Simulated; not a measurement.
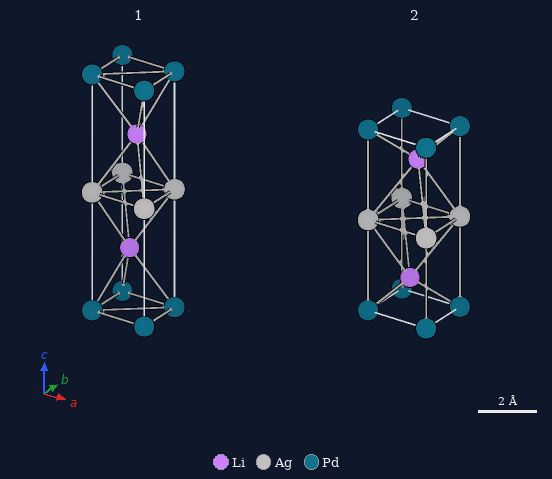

Two geometries of crystalline Li$_{2}$AgPd (a generated structure, set up in P-3m1) (coarse preliminary run), drawn at one scale. One is the start of a relaxation, the other its converged end. The picture is a ball-and-stick view of the cell of the calculation, seen slightly off an axis.

The calculation used DFT PBE, scalar-relativistic, plane waves, PAW. (plane-wave cutoff 420 eV; k-point mesh 6 × 6 × 4; occupations gaussian; smearing width 0.1 eV; no spin polarisation; cell and atoms relaxed; force threshold 0.04 eV/Å; at most 70 steps)

Which of the two is the end point?

Answer. Structure 1 is the relaxed one. The largest moves relative to the cell, 0.83 Å, are those of Li atoms. Ag and Pd stay in place. The drawn cell changes as follows: a = b 3.224 → 2.894 Å (−10.2 %), c 6.482 → 8.461 Å (+30.5 %); the volume changes by +5.2 %. Among the contacts that change: Ag–Pd 3.241 → 4.231 Å, Li–Pd 2.059 → 2.592 Å, Li–Li 3.224 → 2.894 Å, Ag–Ag 3.224 → 2.894 Å. Bond angles that change, for instance: Pd–Li–Pd 103.1° → 67.9°, Li–Pd–Li 76.9° → 112.1°, Li–Pd–Li 103.1° → 67.9°. The space group stays P-3m1 (No. 164). The energy falls by 822 meV per atom in 13 accepted moves (15 points after the start). Largest force component: 3.7 eV/Å at the start, 0.0028 eV/Å at the end. The pressure goes from 19.53 to 0.06 GPa. At 2 points the geometry stayed and the basis and grid were re-selected for the new cell (energy shift of 17.5 meV per atom at most each time). The run took 25 s on 1 thread of Intel(R) Xeon(R) Platinum 8488C (Sapphire Rapids) (shared host), peak memory 0.43 GiB.
